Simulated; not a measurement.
Frequency calculation, with input and output: AlBNH4F

AlBNH4F, computed with HF/STO-3G, RHF.

The geometry was optimised with HF/STO-3G. Figures and captions count atoms from 1; the log counts them from 0 in places.

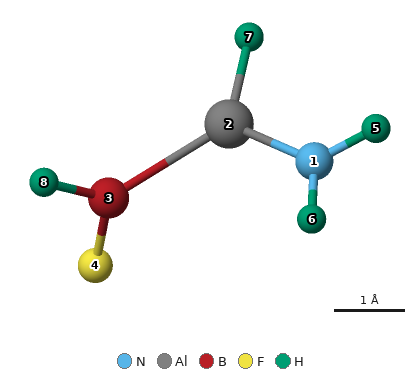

*The structure as given in the input (ball-and-stick view, seen at a tilt; atoms are numbered from 1 in the order of the input). Sticks mark near contacts.*

Bond lengths as drawn: Al–B 2.04 Å, Al–H 1.48 Å, Al–N 1.72 Å, B–F 1.31 Å, B–H 1.18 Å and H–N 1.02 Å.

Key numbers:

- outcome: converged
- total energy: −417.559395 hartree
- basis functions: 28
- largest force: 0.002 eV/Å
- zero-point energy: 0.057768 hartree
- dipole moment: 0.58 D
- wavenumbers, lowest and highest: 62 and 4188 cm⁻¹
- hardware: 1 thread of Arm Neoverse V2, 24 GiB of memory available, shared host
- wall time: 13 s
- peak memory: 0.082 GiB

The input:
```yaml
crystal:
  periodic: [false, false, false]
  atoms:
    - {symbol: N, position_ang: [-0.865926, 1.326228, 0.113655]}
    - {symbol: Al, position_ang: [0.188356, 0.080781, 0.659474]}
    - {symbol: B, position_ang: [0.753815, -1.382935, -0.637924]}
    - {symbol: F, position_ang: [0.111798, -2.510239, -0.794242]}
    - {symbol: H, position_ang: [-1.186510, 2.111775, 0.673161]}
    - {symbol: H, position_ang: [-1.268253, 1.407590, -0.816068]}
    - {symbol: H, position_ang: [0.647940, 0.186035, 2.059450]}
    - {symbol: H, position_ang: [1.710978, -1.276335, -1.313306]}
basis:
  gaussian:
    orbitals: STO-3G
hamiltonian:
  xc: hf
phonons:
  temperatures:
    t_min: 298.15
    t_max: 298.15
    t_step: 1
```

Launch command:
```bash
dft run input.yaml --threads 1 --pin off --max-ram 3480MiB --events-out events.jsonl --progress --plain --runs-dir runs
```

Output:
```
Functional definition: HF
  name "HF"
  exchange = exact_x
  correlation = 0
391 factors; integrals over basis functions are off by at most 1.2e-5 eV
mean field evaluation 1: about -11359.6844 eV, gradient 2.6e1 eV
mean field evaluation 2: about -11359.7373 eV, gradient 2.6e1 eV
mean field evaluation 4: about -11362.3577 eV, gradient 1.6e0 eV
mean field evaluation 8: about -11362.3700 eV, gradient 7.8e-5 eV
mean field -11362.36999014 eV, -417.5593954466 hartree, gradient 1.3e-5 eV, S^2 0.000000; 0 other end points of the search recorded, 0 dependent functions left out
the calculation of the forces begins
reference -11362.36999014 eV, -417.5593954466 hartree; 19, 19 occupied and 9, 9 virtual orbitals, 391 factors
these checks for a lower state are left out or cut short: stability, starts, cluster_reference, orbital_swaps, neighbouring_geometries, increment
391 factors; integrals over basis functions are off by at most 1.2e-5 eV
mean field evaluation 16: about -11362.3699 eV, gradient 2.3e-4 eV
mean field -11362.36988544 eV, -417.5593915990 hartree, gradient 9.8e-7 eV, S^2 0.000000; 0 other end points of the search recorded, 0 dependent functions left out
[... from here on the field's lines of each further geometry are left out, up to the last ...]
the calculation of the forces begins
reference -11362.36995106 eV, -417.5593940104 hartree; 19, 19 occupied and 9, 9 virtual orbitals, 391 factors
these checks for a lower state are left out or cut short: stability, starts, cluster_reference, orbital_swaps, neighbouring_geometries, increment
391 factors; integrals over basis functions are off by at most 1.2e-5 eV
mean field -11362.36995224 eV, -417.5593940539 hartree, gradient 9.7e-7 eV, S^2 0.000000; 0 other end points of the search recorded, 0 dependent functions left out
the calculation of the forces begins
reference -11362.36995224 eV, -417.5593940539 hartree; 19, 19 occupied and 9, 9 virtual orbitals, 391 factors
Total energy: -11362.36999014 eV, -417.5593954466 hartree
Atom 0 at    -0.865926     1.326228     0.113655 Å, force     0.000018    -0.000516    -0.000573 eV/Å
Atom 1 at     0.188356     0.080781     0.659474 Å, force     0.000447     0.000321     0.000611 eV/Å
Atom 2 at     0.753815    -1.382935    -0.637924 Å, force    -0.000556    -0.001638    -0.000860 eV/Å
Atom 3 at     0.111798    -2.510239    -0.794242 Å, force     0.000011     0.000302     0.000269 eV/Å
Atom 4 at    -1.186510     2.111775     0.673161 Å, force    -0.000674     0.001176     0.000226 eV/Å
Atom 5 at    -1.268253     1.407590    -0.816068 Å, force     0.000033     0.000022     0.000147 eV/Å
Atom 6 at     0.647940     0.186035     2.059450 Å, force     0.000056    -0.000127     0.000418 eV/Å
Atom 7 at     1.710978    -1.276335    -1.313306 Å, force     0.000665     0.000459    -0.000237 eV/Å
Dipole moment:    -0.054726     0.106189     0.016508 e Å
Vibrations: 62.20 208.74 288.19 387.22 451.59 640.14 721.93 737.22 900.88 960.16 1026.32 1354.03 1614.98 1996.54 2702.57 3111.53 4005.30 4187.71 cm⁻¹, zero-point energy 1.571949 eV
```

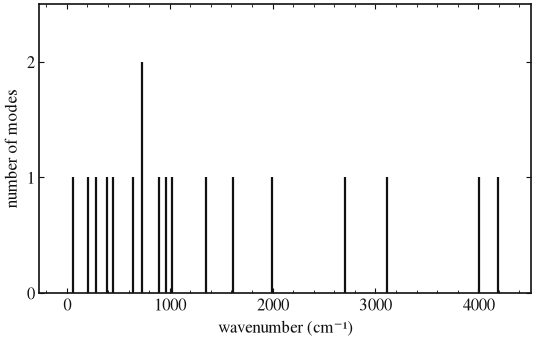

*Harmonic vibrational wavenumbers from the force constants; neighbouring modes closer than 19 cm⁻¹ are counted in one stick.*

18 modes from 62 to 4188 cm⁻¹, none imaginary.

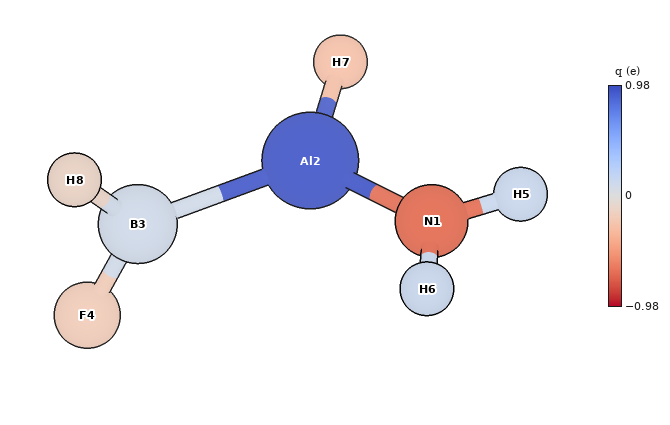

*Mulliken charges, as the colour of each atom (ball-and-stick view, seen at a tilt; atoms are numbered from 1 in the order of the input; Mulliken charges depend strongly on the basis).*

By element: N −0.66, Al +0.93, B +0.08, F −0.20 and H −0.29 to +0.13 e.
